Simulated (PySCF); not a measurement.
**C₄H₁₀AlF₃O (Al(OEt2)F3): density, localisation and related maps**

Input file:

```
{"job": {"kind": "nmr", "xc": "PBE0", "basis": {"default": "pcSseg-1", "Al": "pcSseg-2"}}, "charge": 0, "multiplicity": 1}
Al    -0.087619     0.357537    -2.060144
O      0.619695    -0.148442    -0.374064
C      0.253092    -1.395463     0.254114
C     -1.242976    -1.571801     0.338940
C      1.169233     0.905536     0.442707
C      0.118651     1.590963     1.280265
H      0.731676    -1.403267     1.244916
H      0.710112    -2.185298    -0.358557
H     -1.723417    -0.752239     0.890430
H     -1.675721    -1.625755    -0.669892
H     -1.466845    -2.518581     0.852877
H      1.977956     0.462927     1.045207
H      1.624450     1.592376    -0.284887
H     -0.295904     0.923879     2.050689
H      0.565621     2.456600     1.791001
H     -0.700080     1.944591     0.636827
F      1.162348     1.294786    -2.647245
F     -1.453836     1.219036    -1.628264
F     -0.349196    -1.153934    -2.720309
```

Run with:

```sh
OMP_NUM_THREADS=2 python probes_run.py task.json out
```

Geometry: PBE0-D3(BJ)/def2-SVP.

All numbers below come from PBE0/pcSseg-1 Al:pcSseg-2, SCF density, gas phase, non-relativistic (PySCF).

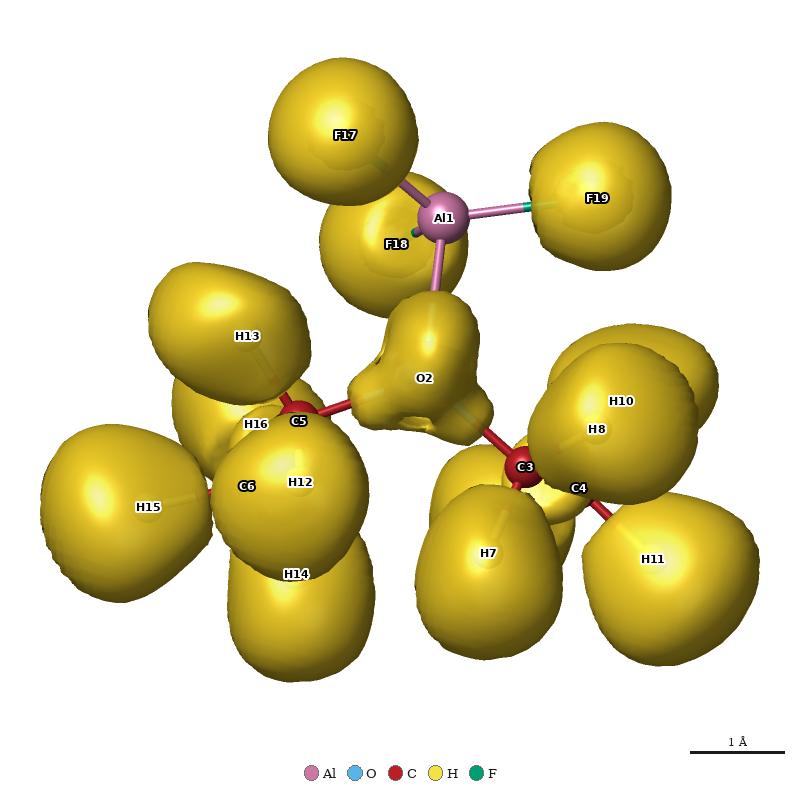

Figure 1. Isosurface of the electron localisation function at 0.75 (yellow), seen across its widest extent. Core shells and regions of very low density are left out.

> Identify the bonds, lone pairs and shells in this picture.

The ELF exceeds this value in two regions between bonded C–C atoms (shared pairs), ten regions around hydrogen nuclei, one region on O in which the atom's valence shell and bonds are merged and three regions wrapped around F (the valence shell of each). Along the contacts the grid gives the following. C–O (1.44 Å): the ELF peaks at about 0.90 between the atoms, as expected for a polar covalent bond. C–C (1.51 Å): the ELF peaks at about 0.95 between the atoms, as expected for localised, covalent bonding.

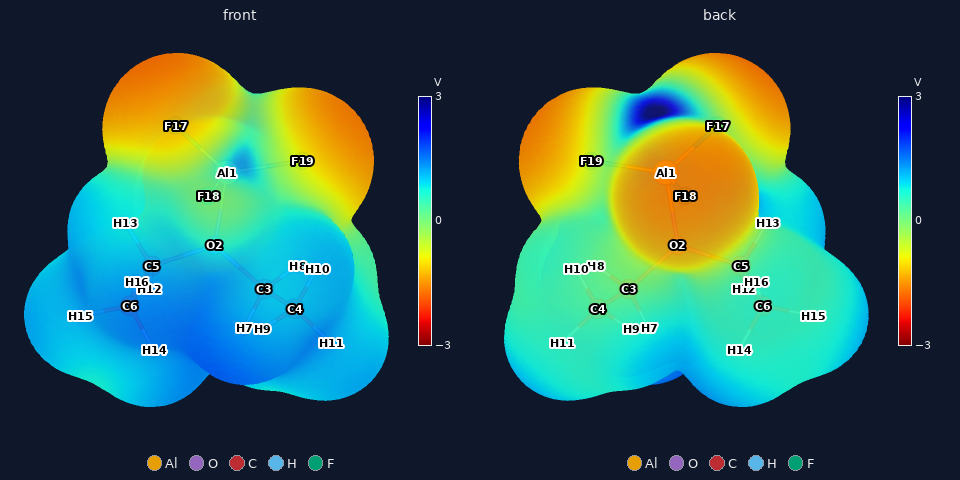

Figure 2. The electrostatic potential painted on the density surface at 0.002 e/bohr³, seen from the front and from behind; the colour scale runs from red (negative) to blue (positive).

> Where is the surface potential most negative and most positive?

The most negative region (about −1.7 V) lies over F17 and F18, the most positive (about +2.5 V) over Al1.

> What dipole moment does the calculation give?

Its dipole moment is 6.31 D.

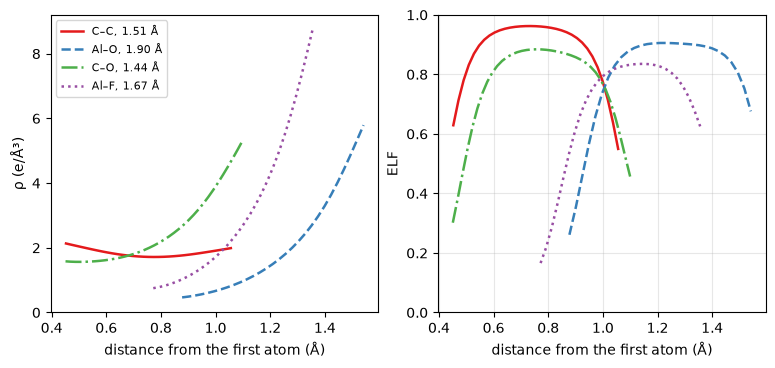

Figure 3. Electron density and electron localisation function along straight lines between neighbouring atoms. The curves leave out the atomic cores.

> Compare the contacts.

C–C (1.51 Å): the density is about 1.7 e/Å³ at the midpoint; the ELF peaks at about 0.95 between the atoms; a covalent bond.
Al–O (1.90 Å): ρ at the midpoint is about 0.56 e/Å³; the ELF peaks at about 0.90 in the valence shell of O, 0.7 Å from its nucleus, and is about 0.55 at the midpoint.
C–O (1.44 Å): ρ is about 1.9 e/Å³ halfway, with its minimum of 1.6 e/Å³ about 0.5 Å from C; the ELF peaks at about 0.90 between the atoms; a polar covalent bond.
Al–F (1.67 Å): ρ at the midpoint is about 0.88 e/Å³; the ELF peaks at about 0.85 in the valence shell of F, 0.5 Å from its nucleus, and is about 0.35 at the midpoint.

The PBE0/pcSseg-1 Al:pcSseg-2 NMR shielding run behind this (19 atoms in its input) took 29 s (wall time) on 2 threads of Intel Xeon 6975P-C, with a peak memory of 2 GiB. The host was shared with other jobs.
